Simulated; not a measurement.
# Cl on Ag(111): the work function

The potential energy of an electron, averaged over planes parallel to the surface, for a clean slab of Ag(111) and one with Cl on its upper face (PBE). Zero is each slab's Fermi level.

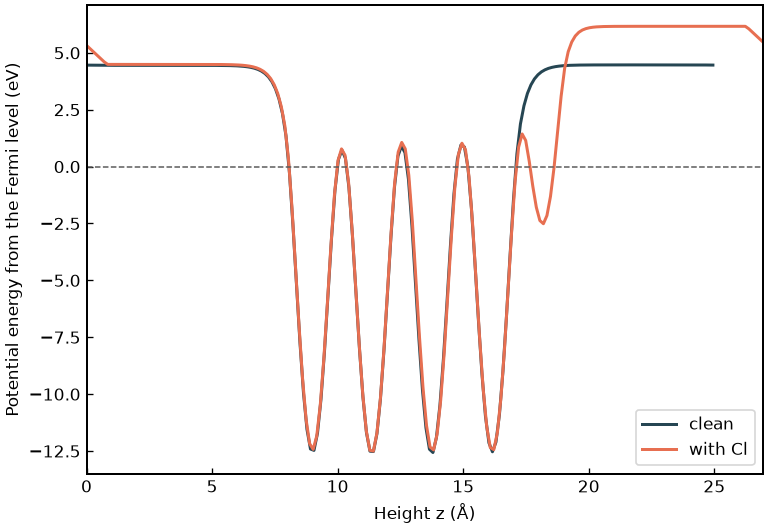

There is one Cl atom to 14.5 Å² of surface. Cl raises the work function of the covered face from 4.47 to 6.16 eV; the bare lower face of the same slab stays at 4.49 eV. A rise means that the layer carries a dipole with its negative end outwards, of 0.14 e Å for each adsorbate. The slopes at the cell's edges are the counter-step of the dipole correction.

Values given without a source come from calculations.

Wall times of the underlying runs (PBE, cutoff 420 eV), all on 4 threads of Arm Neoverse V1, shared host:

| run | formula | atoms | k-mesh | wall time |
| --- | --- | --- | --- | --- |
| relaxation of atoms | Ag | 4 | 12×12×1 | 12 s |
| relaxation of atoms and DOS | Ag8Cl | 18 | 6×6×1 | 5.8 min |
